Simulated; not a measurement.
A series of calculations on SnH$_{3}$SCl$_{3}$

## 1. Relaxation

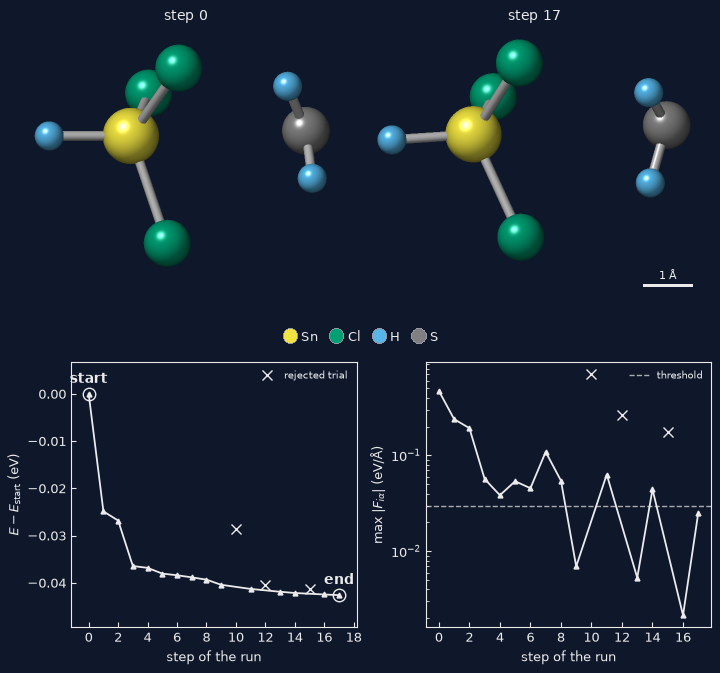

First and last geometry of a relaxation of SnH3SCl3, with the history of the run. The picture is a ball-and-stick view, seen face on.

The run was meant to prepare an end point of a later path (reaction) calculation, from a guessed geometry; whether the relaxed structure still is that end point isn't judged here.

All numbers below come from an electronic-structure code, RKS B3LYP-D4/def2-SVP.

Input file:
```yaml
crystal:
  periodic: [false, false, false]
  atoms:
    - { symbol: Sn, position_ang: [-0.106817, -0.193424, -0.053802] }
    - { symbol: Cl, position_ang: [-0.182194, -0.334156, 2.337489] }
    - { symbol: Cl, position_ang: [2.106189, -0.362608, -0.817975] }
    - { symbol: Cl, position_ang: [-1.201121, 1.734701, -0.806273] }
    - { symbol: H, position_ang: [-0.954907, -1.555041, -0.64586] }
    - { symbol: S, position_ang: [1.672432, 2.640117, 1.383828] }
    - { symbol: H, position_ang: [2.772718, 1.862606, 1.501508] }
    - { symbol: H, position_ang: [1.0167, 1.941904, 2.376284] }
basis:
  gaussian: { orbitals: def2-SVP }
hamiltonian:
  xc: b3lyp
  dispersion: d4
relax:
  f_tol: 0.03
  max_steps: 50
```

Launched with:
```bash
dft run input.yaml --threads 4 --pin off --max-ram 5120MiB --backend cpu --events-out ev --progress --plain --runs-dir out
```

### Read the history and describe the run.

It converged. H7 moves most after the best rigid fit: 0.38 Å. By element the largest moves are H 0.38 Å, S 0.30 Å, Cl 0.20 Å, Sn 0.12 Å. Near-neighbour distances that change, for instance: Sn1–Cl2 2.397 → 2.354 Å, S6–H8 1.379 → 1.352 Å, Sn1–Cl3 2.347 → 2.354 Å. Bond angles that change, for instance: Cl3–Sn1–Cl4 113.3° → 110.3°, Cl2–Sn1–H5 106.4° → 109.0°, Cl2–Sn1–Cl3 110.5° → 108.1°. Over 14 accepted moves (17 points after the start) the energy falls by 0.043 eV. The largest force component goes from 0.47 to 0.025 eV/Å. The line search rejected the trial steps at points 10, 12, 15 of the run, counted from 0. The forces were under the threshold at step 9 (counted from 0), but the run went on from there. The run took 37 s on 4 threads of Arm Neoverse V2 (shared host), peak memory 0.32 GiB.

| step | E − E(0), eV | largest force component, eV/Å | note |
| --- | --- | --- | --- |
| 0 | 0.0000 | 0.4709 |  |
| 1 | -0.0249 | 0.2390 |  |
| 2 | -0.0268 | 0.1925 |  |
| 3 | -0.0364 | 0.0568 |  |
| 4 | -0.0368 | 0.0384 |  |
| 5 | -0.0380 | 0.0538 |  |
| 6 | -0.0384 | 0.0454 |  |
| 7 | -0.0388 | 0.1088 |  |
| 8 | -0.0393 | 0.0546 |  |
| 9 | -0.0404 | 0.0070 |  |
| 10 | -0.0287 | 0.7094 | rejected |
| 11 | -0.0413 | 0.0632 |  |
| 12 | -0.0404 | 0.2620 | rejected |
| 13 | -0.0419 | 0.0053 |  |
| 14 | -0.0421 | 0.0442 |  |
| 15 | -0.0414 | 0.1765 | rejected |
| 16 | -0.0425 | 0.0022 |  |
| 17 | -0.0426 | 0.0252 |  |

Limits of the set-up: the start holds two separate molecules, 2.6 Å apart at their closest, whose relative position is a soft coordinate.

## 2. Relaxation

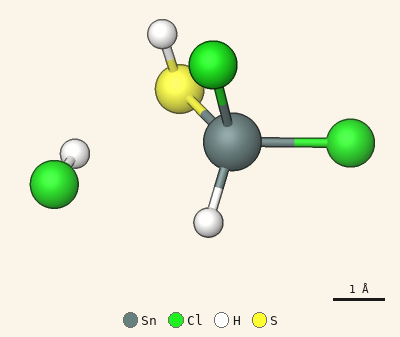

This is the input geometry for a relaxation of SnH3SCl3. Style: ball-and-stick. Shown at a tilt.

The run was meant to prepare an end point of a later path (reaction) calculation, from a guessed geometry; whether the relaxed structure still is that end point isn't judged here.

Theory: RKS B3LYP-D4/def2-SVP.

Input file:
```yaml
crystal:
  periodic: [false, false, false]
  atoms:
    - { symbol: Sn, position_ang: [0.170976, 0.652871, -0.245441] }
    - { symbol: Cl, position_ang: [0.536842, -0.725107, 3.071612] }
    - { symbol: Cl, position_ang: [2.067216, -0.585184, -0.902461] }
    - { symbol: Cl, position_ang: [-0.680007, 1.695118, -2.185896] }
    - { symbol: H, position_ang: [-1.068421, -0.320622, 0.39953] }
    - { symbol: S, position_ang: [1.051649, 2.427629, 1.180534] }
    - { symbol: H, position_ang: [2.317876, 1.992667, 0.970137] }
    - { symbol: H, position_ang: [0.726869, 0.596728, 2.987186] }
basis:
  gaussian: { orbitals: def2-SVP }
hamiltonian:
  xc: b3lyp
  dispersion: d4
relax:
  f_tol: 0.03
  max_steps: 50
output:
  orbitals: {}
```

Command:
```bash
dft run input.yaml --threads 4 --pin off --max-ram 5120MiB --backend cpu --events-out ev --progress --plain --runs-dir out
```

### Predict the outcome.

Over 10 accepted moves (11 points after the start) the energy falls by 3.62 kJ/mol. The largest force component goes from 0.97 to 0.02 eV/Å. The line search rejected the trial step at point 1 of the run, counted from 0. H8 moves most after the best rigid fit: 0.21 Å. Largest moves by element: H 0.21 Å, Cl 0.16 Å, S 0.15 Å, Sn 0.04 Å. Among the contacts that change: Cl2–H8 1.338 → 1.305 Å, Sn1–Cl3 2.358 → 2.354 Å. Among the angles between lasting bonds that change: H5–Sn1–S6 117.2° → 115.0°.

Final geometry:

```xyz
8

Sn    0.1287    0.6568   -0.2491
Cl    0.6138   -0.7304    3.1665
Cl    2.0025   -0.6577   -0.7977
Cl   -0.5318    1.7190   -2.2491
H    -1.1814   -0.2628    0.3365
S     0.9616    2.3657    1.2864
H     2.2384    2.1302    0.8967
H     0.8913    0.5134    2.8850
```

The end point in the same view:

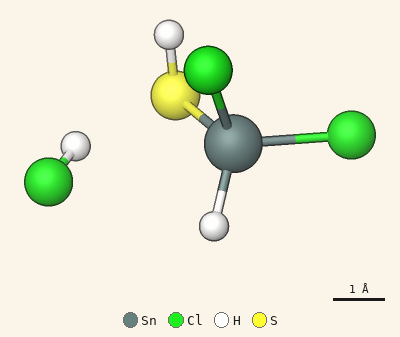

Limits of the set-up: the start holds two separate molecules, 2.6 Å apart at their closest, whose relative position is a soft coordinate.

## 3. Path

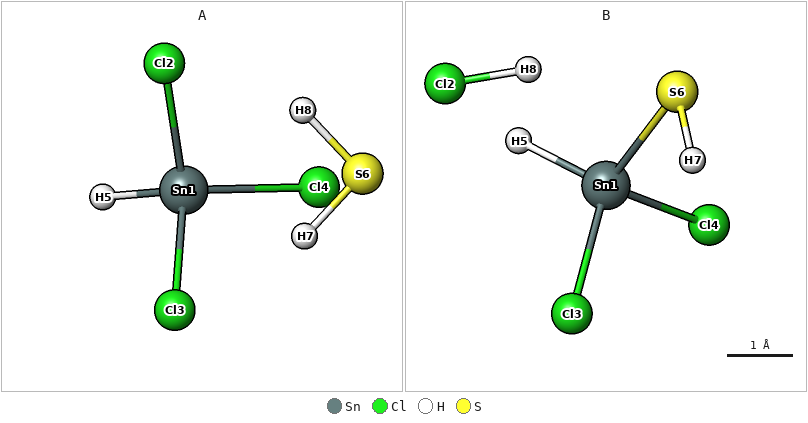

The two relaxed end points of a path for SnH₃SCl₃, made up at the start of SnHCl₃ and H2S. Style: ball-and-stick. Shown from a free direction.

Theory: RKS B3LYP-D4/def2-SVP.

Settings: 7 movable images; climbing image; force threshold 0.03 eV/Å; iteration limit 60.

Start:
```xyz
8

Sn   -0.1874   -0.2779   -0.0722
Cl   -0.3724   -0.3516    2.2736
Cl    2.0991   -0.3186   -0.6282
Cl   -1.1866    1.6703   -0.8944
H    -0.9462   -1.6582   -0.7341
S     1.7424    2.8057    1.6151
H     2.6444    1.9166    1.1399
H     1.3298    1.9477    2.5755
```

End:
```xyz
8

Sn    0.1300    0.6051   -0.2450
Cl    0.7134   -0.6738    3.1974
Cl    2.0800   -0.6020   -0.7744
Cl   -0.6029    1.5800   -2.2642
H    -1.1181   -0.3811    0.3672
S     0.8606    2.3959    1.2488
H     2.1481    2.2317    0.8578
H     0.9119    0.5783    2.8875
```

> What barrier does the band find between them, and by what path?

The energy climbs by 18.3 kcal/mol to image 3 and then falls by 13.7 kcal/mol, so the end point sits at +4.6 kcal/mol. Breaking: S6–H8 (1.35 → 1.56 at the top → 2.45 Å), Sn1–Cl2 (2.35 → 2.73 at the top → 3.72 Å). Forming: Cl2–H8 (2.88 → 1.68 at the top → 1.31 Å), Sn1–S6 (4.01 → 2.62 at the top → 2.44 Å). The band converged in 32 iterations, with a climbing image at the top. At the top, the vibrational analysis gives one imaginary mode (523i cm⁻¹), as a transition state must have.

Energies of the converged images:

```tsv
image	path (Å)	E (kcal/mol)
0	0.00	0.0
1	1.00	3.0
2	2.00	9.4
3	3.00	18.3
4	3.26	15.1
5	3.52	10.0
6	3.79	6.6
7	4.05	5.0
8	4.32	4.6
```

The geometry at the top of the path:

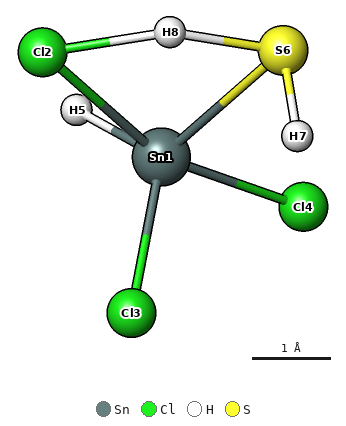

Limits of the set-up: the start holds two separate molecules, 2.9 Å apart at their closest, whose relative position is a soft coordinate.
